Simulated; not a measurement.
**Molecular dynamics of AlNH₄Cl₂ (part 1 of 4)**

The run: molecular dynamics of AlNH₄Cl₂. Method and program: RKS PBE0-D4/6-31G*.

It belongs to a series of runs on one base structure; here: dynamics from the highest image of the converged band.

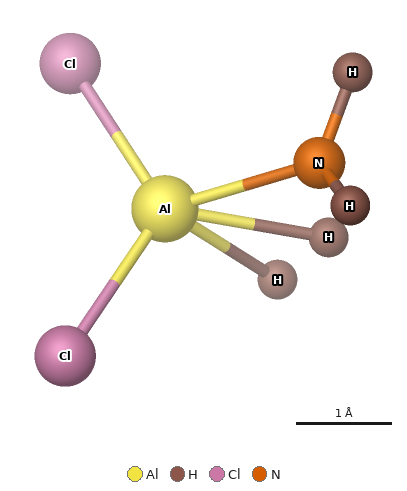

Fig. 1: The input geometry (ball-and-stick view, seen at a tilt). Sticks mark near contacts.

## Key numbers

```csv
quantity,value
outcome,finished
mean temperature over the second half,744 K
trajectory,"200 steps, 100 fs"
ensemble,nve
temperature in the input,100.0 K
time step,0.5 fs
potential energy (last step),−33186.8308 eV
mean-field energy (last step),−33186.7007 eV
largest force (length of the vector) (last step),1.213 eV/Å
hardware,"2 threads of Arm Neoverse V1, 24 GiB of memory available, shared host"
wall time,6.7 min (CPU time 13 min)
peak memory,0.17 GiB
```

## Notes

So short a trajectory is not equilibrated.

## Input
```yaml
crystal:
  periodic: [false, false, false]
  atoms:
    - { symbol: Al, position_ang: [-0.665465, -0.154828, 0.475619] }
    - { symbol: H, position_ang: [-0.147565, 1.564102, 0.391006] }
    - { symbol: Cl, position_ang: [-2.540523, -0.308468, -0.453009] }
    - { symbol: Cl, position_ang: [-0.353484, -0.823396, 2.43962] }
    - { symbol: H, position_ang: [0.488308, 1.062487, -0.178659] }
    - { symbol: "N", position_ang: [0.815967, -0.265027, -0.663632] }
    - { symbol: H, position_ang: [0.703975, -0.41802, -1.661528] }
    - { symbol: H, position_ang: [1.698785, -0.656849, -0.349418] }
basis:
  gaussian: { orbitals: "6-31G*" }
hamiltonian:
  xc: pbe0
  dispersion: d4
md:
  timestep: 0.5
  n_steps: 200
  ensemble: nve
  temperature: 100.0
  initial_velocities: maxwell_boltzmann
  seed: 3578
```

Command:
```bash
dft run input.yaml --threads 2 --pin off --max-ram 3072MiB --backend cpu --events-out ev --progress --plain --runs-dir out
```

## Output
```
Engine: dft, aarch64-unknown-linux-gnu
Functional definition: PBE0
  parameter a = 0.25
  parameter kappa = 0.804
  parameter beta = 0.06672455060314922
  exchange = (1 - a)*pbe_x(kappa = kappa, mu = beta*pi^2/3) + a*exact_x
  correlation = pbe_c(beta = beta)
846 factors; integrals over basis functions are off by at most 5.9e-4 eV
mean field evaluation 1: about -33181.3011 eV, gradient 5.0e1 eV
mean field evaluation 2: about -33174.6360 eV, gradient 7.1e1 eV
mean field evaluation 4: about -33186.2200 eV, gradient 2.1e0 eV
mean field evaluation 8: about -33186.2482 eV, gradient 8.5e-2 eV
mean field -33186.24817394 eV, -1219.5721259453 hartree, gradient 1.6e-5 eV, S^2 0.000000; 0 other end points of the search recorded, 0 dependent functions left out
the calculation of the forces begins
reference -33186.24820385 eV, -1219.5721270445 hartree; 29, 29 occupied and 51, 51 virtual orbitals, 846 factors
md step     0: t =     0.00 fs  T =   100.0 K  F+E_penalty+E_count = -33186.40814929 eV  E_kin = 0.077556 eV  conserved = -33186.33059329 eV  (25 SCF iters)
these checks for a lower state are left out or cut short: starts, cluster_reference, orbital_swaps, neighbouring_geometries, increment
846 factors; integrals over basis functions are off by at most 5.9e-4 eV
mean field evaluation 16: about -33186.2278 eV, gradient 5.4e-1 eV
mean field -33186.24644782 eV, -1219.5720625115 hartree, gradient 2.2e-5 eV, S^2 0.000000; 0 other end points of the search recorded, 0 dependent functions left out
the calculation of the forces begins
reference -33186.24647775 eV, -1219.5720636116 hartree; 29, 29 occupied and 51, 51 virtual orbitals, 846 factors
md step     1: t =     0.50 fs  T =    97.8 K  F+E_penalty+E_count = -33186.40643682 eV  E_kin = 0.075880 eV  conserved = -33186.33055658 eV  (23 SCF iters)
[... from here on the SCF iterations and repeated set-up lines of each step are left out, up to the last step ...]
md step     2: t =     1.00 fs  T =    92.0 K  F+E_penalty+E_count = -33186.40181823 eV  E_kin = 0.071363 eV  conserved = -33186.33045479 eV  (23 SCF iters)
md step     3: t =     1.50 fs  T =    84.5 K  F+E_penalty+E_count = -33186.39589011 eV  E_kin = 0.065558 eV  conserved = -33186.33033257 eV  (23 SCF iters)
md step     4: t =     2.00 fs  T =    77.8 K  F+E_penalty+E_count = -33186.39056052 eV  E_kin = 0.060316 eV  conserved = -33186.33024498 eV  (23 SCF iters)
md step     5: t =     2.50 fs  T =    73.5 K  F+E_penalty+E_count = -33186.38720393 eV  E_kin = 0.056976 eV  conserved = -33186.33022829 eV  (23 SCF iters)
md step     6: t =     3.00 fs  T =    72.0 K  F+E_penalty+E_count = -33186.38609700 eV  E_kin = 0.055815 eV  conserved = -33186.33028243 eV  (23 SCF iters)
md step     7: t =     3.50 fs  T =    72.3 K  F+E_penalty+E_count = -33186.38641928 eV  E_kin = 0.056047 eV  conserved = -33186.33037178 eV  (23 SCF iters)
md step     8: t =     4.00 fs  T =    72.7 K  F+E_penalty+E_count = -33186.38679857 eV  E_kin = 0.056353 eV  conserved = -33186.33044593 eV  (23 SCF iters)
md step     9: t =     4.50 fs  T =    71.7 K  F+E_penalty+E_count = -33186.38608861 eV  E_kin = 0.055623 eV  conserved = -33186.33046541 eV  (23 SCF iters)
md step    10: t =     5.00 fs  T =    69.1 K  F+E_penalty+E_count = -33186.38398452 eV  E_kin = 0.053566 eV  conserved = -33186.33041900 eV  (23 SCF iters)
md step    11: t =     5.50 fs  T =    65.6 K  F+E_penalty+E_count = -33186.38120426 eV  E_kin = 0.050878 eV  conserved = -33186.33032634 eV  (23 SCF iters)
md step    12: t =     6.00 fs  T =    63.1 K  F+E_penalty+E_count = -33186.37918204 eV  E_kin = 0.048952 eV  conserved = -33186.33022978 eV  (23 SCF iters)
md step    13: t =     6.50 fs  T =    63.5 K  F+E_penalty+E_count = -33186.37941438 eV  E_kin = 0.049240 eV  conserved = -33186.33017466 eV  (23 SCF iters)
md step    14: t =     7.00 fs  T =    67.8 K  F+E_penalty+E_count = -33186.38275233 eV  E_kin = 0.052563 eV  conserved = -33186.33018928 eV  (23 SCF iters)
md step    15: t =     7.50 fs  T =    75.7 K  F+E_penalty+E_count = -33186.38896436 eV  E_kin = 0.058694 eV  conserved = -33186.33027012 eV  (23 SCF iters)
md step    16: t =     8.00 fs  T =    85.6 K  F+E_penalty+E_count = -33186.39679325 eV  E_kin = 0.066411 eV  conserved = -33186.33038199 eV  (23 SCF iters)
md step    17: t =     8.50 fs  T =    95.4 K  F+E_penalty+E_count = -33186.40450089 eV  E_kin = 0.074026 eV  conserved = -33186.33047453 eV  (23 SCF iters)
md step    18: t =     9.00 fs  T =   103.3 K  F+E_penalty+E_count = -33186.41065737 eV  E_kin = 0.080154 eV  conserved = -33186.33050344 eV  (23 SCF iters)
md step    19: t =     9.50 fs  T =   108.8 K  F+E_penalty+E_count = -33186.41482511 eV  E_kin = 0.084374 eV  conserved = -33186.33045134 eV  (24 SCF iters)
md step    20: t =    10.00 fs  T =   112.8 K  F+E_penalty+E_count = -33186.41782659 eV  E_kin = 0.087490 eV  conserved = -33186.33033643 eV  (24 SCF iters)
md step    21: t =    10.50 fs  T =   117.7 K  F+E_penalty+E_count = -33186.42145905 eV  E_kin = 0.091252 eV  conserved = -33186.33020658 eV  (26 SCF iters)
md step    22: t =    11.00 fs  T =   125.9 K  F+E_penalty+E_count = -33186.42774998 eV  E_kin = 0.097631 eV  conserved = -33186.33011935 eV  (24 SCF iters)
md step    23: t =    11.50 fs  T =   139.2 K  F+E_penalty+E_count = -33186.43806824 eV  E_kin = 0.107953 eV  conserved = -33186.33011557 eV  (23 SCF iters)
md step    24: t =    12.00 fs  T =   157.7 K  F+E_penalty+E_count = -33186.45250161 eV  E_kin = 0.122302 eV  conserved = -33186.33019940 eV  (28 SCF iters)
md step    25: t =    12.50 fs  T =   179.8 K  F+E_penalty+E_count = -33186.46979623 eV  E_kin = 0.139457 eV  conserved = -33186.33033933 eV  (28 SCF iters)
md step    26: t =    13.00 fs  T =   202.9 K  F+E_penalty+E_count = -33186.48785910 eV  E_kin = 0.157375 eV  conserved = -33186.33048385 eV  (28 SCF iters)
md step    27: t =    13.50 fs  T =   224.3 K  F+E_penalty+E_count = -33186.50457020 eV  E_kin = 0.173987 eV  conserved = -33186.33058324 eV  (28 SCF iters)
md step    28: t =    14.00 fs  T =   242.4 K  F+E_penalty+E_count = -33186.51856981 eV  E_kin = 0.187965 eV  conserved = -33186.33060444 eV  (28 SCF iters)
md step    29: t =    14.50 fs  T =   256.9 K  F+E_penalty+E_count = -33186.52978332 eV  E_kin = 0.199248 eV  conserved = -33186.33053572 eV  (28 SCF iters)
md step    30: t =    15.00 fs  T =   269.7 K  F+E_penalty+E_count = -33186.53957495 eV  E_kin = 0.209183 eV  conserved = -33186.33039215 eV  (28 SCF iters)
md step    31: t =    15.50 fs  T =   284.0 K  F+E_penalty+E_count = -33186.55045020 eV  E_kin = 0.220228 eV  conserved = -33186.33022212 eV  (28 SCF iters)
md step    32: t =    16.00 fs  T =   303.2 K  F+E_penalty+E_count = -33186.56523140 eV  E_kin = 0.235126 eV  conserved = -33186.33010551 eV  (28 SCF iters)
md step    33: t =    16.50 fs  T =   329.7 K  F+E_penalty+E_count = -33186.58579180 eV  E_kin = 0.255669 eV  conserved = -33186.33012276 eV  (28 SCF iters)
md step    34: t =    17.00 fs  T =   363.0 K  F+E_penalty+E_count = -33186.61185419 eV  E_kin = 0.281557 eV  conserved = -33186.33029729 eV  (23 SCF iters)
md step    35: t =    17.50 fs  T =   399.9 K  F+E_penalty+E_count = -33186.64069440 eV  E_kin = 0.310135 eV  conserved = -33186.33055955 eV  (28 SCF iters, 3 dispersion substeps)
md step    36: t =    18.00 fs  T =   435.1 K  F+E_penalty+E_count = -33186.66824078 eV  E_kin = 0.337462 eV  conserved = -33186.33077870 eV  (28 SCF iters, 3 dispersion substeps)
md step    37: t =    18.50 fs  T =   464.5 K  F+E_penalty+E_count = -33186.69107245 eV  E_kin = 0.360227 eV  conserved = -33186.33084547 eV  (28 SCF iters, 3 dispersion substeps)
md step    38: t =    19.00 fs  T =   486.6 K  F+E_penalty+E_count = -33186.70809676 eV  E_kin = 0.377360 eV  conserved = -33186.33073629 eV  (28 SCF iters, 3 dispersion substeps)
md step    39: t =    19.50 fs  T =   503.4 K  F+E_penalty+E_count = -33186.72093772 eV  E_kin = 0.390421 eV  conserved = -33186.33051687 eV  (28 SCF iters, 3 dispersion substeps)
md step    40: t =    20.00 fs  T =   519.2 K  F+E_penalty+E_count = -33186.73294384 eV  E_kin = 0.402645 eV  conserved = -33186.33029923 eV  (28 SCF iters, 3 dispersion substeps)
md step    41: t =    20.50 fs  T =   538.0 K  F+E_penalty+E_count = -33186.74745596 eV  E_kin = 0.417270 eV  conserved = -33186.33018586 eV  (26 SCF iters, 3 dispersion substeps)
md step    42: t =    21.00 fs  T =   562.2 K  F+E_penalty+E_count = -33186.76621024 eV  E_kin = 0.435982 eV  conserved = -33186.33022815 eV  (28 SCF iters, 3 dispersion substeps)
md step    43: t =    21.50 fs  T =   590.7 K  F+E_penalty+E_count = -33186.78853490 eV  E_kin = 0.458121 eV  conserved = -33186.33041395 eV  (28 SCF iters, 3 dispersion substeps)
md step    44: t =    22.00 fs  T =   620.0 K  F+E_penalty+E_count = -33186.81155243 eV  E_kin = 0.480876 eV  conserved = -33186.33067690 eV  (28 SCF iters, 3 dispersion substeps)
md step    45: t =    22.50 fs  T =   645.1 K  F+E_penalty+E_count = -33186.83124639 eV  E_kin = 0.500334 eV  conserved = -33186.33091201 eV  (28 SCF iters, 3 dispersion substeps)
md step    46: t =    23.00 fs  T =   661.6 K  F+E_penalty+E_count = -33186.84412495 eV  E_kin = 0.513124 eV  conserved = -33186.33100129 eV  (28 SCF iters, 3 dispersion substeps)
md step    47: t =    23.50 fs  T =   668.1 K  F+E_penalty+E_count = -33186.84905149 eV  E_kin = 0.518189 eV  conserved = -33186.33086203 eV  (28 SCF iters, 3 dispersion substeps)
md step    48: t =    24.00 fs  T =   667.8 K  F+E_penalty+E_count = -33186.84842044 eV  E_kin = 0.517894 eV  conserved = -33186.33052681 eV  (28 SCF iters, 3 dispersion substeps)
md step    49: t =    24.50 fs  T =   667.0 K  F+E_penalty+E_count = -33186.84750795 eV  E_kin = 0.517322 eV  conserved = -33186.33018576 eV  (28 SCF iters, 3 dispersion substeps)
md step    50: t =    25.00 fs  T =   672.3 K  F+E_penalty+E_count = -33186.85151879 eV  E_kin = 0.521434 eV  conserved = -33186.33008432 eV  (23 SCF iters, 3 dispersion substeps)
md step    51: t =    25.50 fs  T =   685.5 K  F+E_penalty+E_count = -33186.86194620 eV  E_kin = 0.531635 eV  conserved = -33186.33031105 eV  (23 SCF iters, 3 dispersion substeps)
md step    52: t =    26.00 fs  T =   702.2 K  F+E_penalty+E_count = -33186.87531226 eV  E_kin = 0.544611 eV  conserved = -33186.33070160 eV  (28 SCF iters, 3 dispersion substeps)
md step    53: t =    26.50 fs  T =   715.1 K  F+E_penalty+E_count = -33186.88561118 eV  E_kin = 0.554623 eV  conserved = -33186.33098771 eV  (28 SCF iters, 3 dispersion substeps)
md step    54: t =    27.00 fs  T =   718.6 K  F+E_penalty+E_count = -33186.88833637 eV  E_kin = 0.557325 eV  conserved = -33186.33101150 eV  (28 SCF iters, 3 dispersion substeps)
md step    55: t =    27.50 fs  T =   712.0 K  F+E_penalty+E_count = -33186.88297521 eV  E_kin = 0.552184 eV  conserved = -33186.33079160 eV  (28 SCF iters, 3 dispersion substeps)
md step    56: t =    28.00 fs  T =   699.3 K  F+E_penalty+E_count = -33186.87282131 eV  E_kin = 0.542360 eV  conserved = -33186.33046123 eV  (27 SCF iters, 3 dispersion substeps)
md step    57: t =    28.50 fs  T =   686.9 K  F+E_penalty+E_count = -33186.86294611 eV  E_kin = 0.532767 eV  conserved = -33186.33017896 eV  (23 SCF iters, 3 dispersion substeps)
md step    58: t =    29.00 fs  T =   680.3 K  F+E_penalty+E_count = -33186.85770781 eV  E_kin = 0.527639 eV  conserved = -33186.33006906 eV  (23 SCF iters, 3 dispersion substeps)
md step    59: t =    29.50 fs  T =   681.6 K  F+E_penalty+E_count = -33186.85880341 eV  E_kin = 0.528620 eV  conserved = -33186.33018325 eV  (23 SCF iters, 3 dispersion substeps)
md step    60: t =    30.00 fs  T =   688.5 K  F+E_penalty+E_count = -33186.86447382 eV  E_kin = 0.534000 eV  conserved = -33186.33047419 eV  (23 SCF iters, 3 dispersion substeps)
md step    61: t =    30.50 fs  T =   695.6 K  F+E_penalty+E_count = -33186.87026122 eV  E_kin = 0.539465 eV  conserved = -33186.33079591 eV  (26 SCF iters, 3 dispersion substeps)
md step    62: t =    31.00 fs  T =   696.7 K  F+E_penalty+E_count = -33186.87131713 eV  E_kin = 0.540365 eV  conserved = -33186.33095182 eV  (27 SCF iters, 3 dispersion substeps)
md step    63: t =    31.50 fs  T =   689.3 K  F+E_penalty+E_count = -33186.86541464 eV  E_kin = 0.534603 eV  conserved = -33186.33081168 eV  (28 SCF iters, 3 dispersion substeps)
md step    64: t =    32.00 fs  T =   676.2 K  F+E_penalty+E_count = -33186.85483823 eV  E_kin = 0.524399 eV  conserved = -33186.33043946 eV  (23 SCF iters, 3 dispersion substeps)
md step    65: t =    32.50 fs  T =   664.3 K  F+E_penalty+E_count = -33186.84529708 eV  E_kin = 0.515200 eV  conserved = -33186.33009681 eV  (24 SCF iters, 3 dispersion substeps)
md step    66: t =    33.00 fs  T =   660.1 K  F+E_penalty+E_count = -33186.84198821 eV  E_kin = 0.511954 eV  conserved = -33186.33003393 eV  (23 SCF iters, 3 dispersion substeps)
md step    67: t =    33.50 fs  T =   664.9 K  F+E_penalty+E_count = -33186.84591664 eV  E_kin = 0.515662 eV  conserved = -33186.33025427 eV  (23 SCF iters, 3 dispersion substeps)
md step    68: t =    34.00 fs  T =   674.7 K  F+E_penalty+E_count = -33186.85379282 eV  E_kin = 0.523250 eV  conserved = -33186.33054290 eV  (22 SCF iters, 3 dispersion substeps)
md step    69: t =    34.50 fs  T =   684.0 K  F+E_penalty+E_count = -33186.86115689 eV  E_kin = 0.530460 eV  conserved = -33186.33069710 eV  (22 SCF iters, 3 dispersion substeps)
md step    70: t =    35.00 fs  T =   689.6 K  F+E_penalty+E_count = -33186.86547693 eV  E_kin = 0.534810 eV  conserved = -33186.33066728 eV  (22 SCF iters, 3 dispersion substeps)
md step    71: t =    35.50 fs  T =   691.8 K  F+E_penalty+E_count = -33186.86705263 eV  E_kin = 0.536532 eV  conserved = -33186.33052047 eV  (22 SCF iters, 3 dispersion substeps)
md step    72: t =    36.00 fs  T =   693.3 K  F+E_penalty+E_count = -33186.86807766 eV  E_kin = 0.537726 eV  conserved = -33186.33035211 eV  (23 SCF iters, 3 dispersion substeps)
md step    73: t =    36.50 fs  T =   697.4 K  F+E_penalty+E_count = -33186.87115153 eV  E_kin = 0.540912 eV  conserved = -33186.33023905 eV  (23 SCF iters, 3 dispersion substeps)
md step    74: t =    37.00 fs  T =   706.3 K  F+E_penalty+E_count = -33186.87803252 eV  E_kin = 0.547801 eV  conserved = -33186.33023193 eV  (22 SCF iters, 3 dispersion substeps)
md step    75: t =    37.50 fs  T =   720.1 K  F+E_penalty+E_count = -33186.88882509 eV  E_kin = 0.558479 eV  conserved = -33186.33034639 eV  (23 SCF iters, 3 dispersion substeps)
md step    76: t =    38.00 fs  T =   736.5 K  F+E_penalty+E_count = -33186.90176511 eV  E_kin = 0.571228 eV  conserved = -33186.33053750 eV  (22 SCF iters, 3 dispersion substeps)
md step    77: t =    38.50 fs  T =   752.1 K  F+E_penalty+E_count = -33186.91397731 eV  E_kin = 0.583287 eV  conserved = -33186.33069051 eV  (22 SCF iters, 3 dispersion substeps)
md step    78: t =    39.00 fs  T =   764.1 K  F+E_penalty+E_count = -33186.92326091 eV  E_kin = 0.592580 eV  conserved = -33186.33068051 eV  (22 SCF iters, 3 dispersion substeps)
md step    79: t =    39.50 fs  T =   772.9 K  F+E_penalty+E_count = -33186.92989840 eV  E_kin = 0.599399 eV  conserved = -33186.33049974 eV  (22 SCF iters, 3 dispersion substeps)
md step    80: t =    40.00 fs  T =   781.8 K  F+E_penalty+E_count = -33186.93663595 eV  E_kin = 0.606316 eV  conserved = -33186.33032043 eV  (22 SCF iters, 3 dispersion substeps)
md step    81: t =    40.50 fs  T =   793.9 K  F+E_penalty+E_count = -33186.94609616 eV  E_kin = 0.615751 eV  conserved = -33186.33034563 eV  (22 SCF iters, 3 dispersion substeps)
md step    82: t =    41.00 fs  T =   808.8 K  F+E_penalty+E_count = -33186.95786313 eV  E_kin = 0.627291 eV  conserved = -33186.33057217 eV  (22 SCF iters, 3 dispersion substeps)
md step    83: t =    41.50 fs  T =   822.3 K  F+E_penalty+E_count = -33186.96854441 eV  E_kin = 0.637758 eV  conserved = -33186.33078658 eV  (28 SCF iters, 3 dispersion substeps)
md step    84: t =    42.00 fs  T =   830.4 K  F+E_penalty+E_count = -33186.97485706 eV  E_kin = 0.644054 eV  conserved = -33186.33080326 eV  (26 SCF iters, 3 dispersion substeps)
md step    85: t =    42.50 fs  T =   832.7 K  F+E_penalty+E_count = -33186.97640986 eV  E_kin = 0.645783 eV  conserved = -33186.33062682 eV  (28 SCF iters, 3 dispersion substeps)
md step    86: t =    43.00 fs  T =   832.1 K  F+E_penalty+E_count = -33186.97575776 eV  E_kin = 0.645360 eV  conserved = -33186.33039786 eV  (22 SCF iters, 3 dispersion substeps)
md step    87: t =    43.50 fs  T =   833.1 K  F+E_penalty+E_count = -33186.97634727 eV  E_kin = 0.646088 eV  conserved = -33186.33025943 eV  (22 SCF iters, 3 dispersion substeps)
md step    88: t =    44.00 fs  T =   838.1 K  F+E_penalty+E_count = -33186.98030378 eV  E_kin = 0.650025 eV  conserved = -33186.33027873 eV  (22 SCF iters, 3 dispersion substeps)
md step    89: t =    44.50 fs  T =   847.0 K  F+E_penalty+E_count = -33186.98733112 eV  E_kin = 0.656890 eV  conserved = -33186.33044160 eV  (22 SCF iters, 3 dispersion substeps)
md step    90: t =    45.00 fs  T =   856.4 K  F+E_penalty+E_count = -33186.99490274 eV  E_kin = 0.664228 eV  conserved = -33186.33067463 eV  (29 SCF iters, 3 dispersion substeps)
md step    91: t =    45.50 fs  T =   862.0 K  F+E_penalty+E_count = -33186.99942955 eV  E_kin = 0.668565 eV  conserved = -33186.33086411 eV  (28 SCF iters, 3 dispersion substeps)
md step    92: t =    46.00 fs  T =   860.3 K  F+E_penalty+E_count = -33186.99807368 eV  E_kin = 0.667189 eV  conserved = -33186.33088488 eV  (28 SCF iters, 3 dispersion substeps)
md step    93: t =    46.50 fs  T =   851.0 K  F+E_penalty+E_count = -33186.99069194 eV  E_kin = 0.660025 eV  conserved = -33186.33066664 eV  (28 SCF iters, 3 dispersion substeps)
md step    94: t =    47.00 fs  T =   838.8 K  F+E_penalty+E_count = -33186.98080467 eV  E_kin = 0.650512 eV  conserved = -33186.33029303 eV  (29 SCF iters, 3 dispersion substeps)
md step    95: t =    47.50 fs  T =   830.6 K  F+E_penalty+E_count = -33186.97416406 eV  E_kin = 0.644144 eV  conserved = -33186.33002026 eV  (23 SCF iters, 3 dispersion substeps)
md step    96: t =    48.00 fs  T =   831.4 K  F+E_penalty+E_count = -33186.97486050 eV  E_kin = 0.644770 eV  conserved = -33186.33009011 eV  (22 SCF iters, 3 dispersion substeps)
md step    97: t =    48.50 fs  T =   839.8 K  F+E_penalty+E_count = -33186.98180336 eV  E_kin = 0.651330 eV  conserved = -33186.33047288 eV  (29 SCF iters, 3 dispersion substeps)
md step    98: t =    49.00 fs  T =   848.8 K  F+E_penalty+E_count = -33186.98919470 eV  E_kin = 0.658323 eV  conserved = -33186.33087214 eV  (28 SCF iters, 3 dispersion substeps)
md step    99: t =    49.50 fs  T =   850.8 K  F+E_penalty+E_count = -33186.99089119 eV  E_kin = 0.659885 eV  conserved = -33186.33100664 eV  (28 SCF iters, 3 dispersion substeps)
md step   100: t =    50.00 fs  T =   843.1 K  F+E_penalty+E_count = -33186.98466638 eV  E_kin = 0.653845 eV  conserved = -33186.33082177 eV  (28 SCF iters, 3 dispersion substeps)
md step   101: t =    50.50 fs  T =   828.7 K  F+E_penalty+E_count = -33186.97318996 eV  E_kin = 0.642728 eV  conserved = -33186.33046219 eV  (28 SCF iters, 3 dispersion substeps)
```
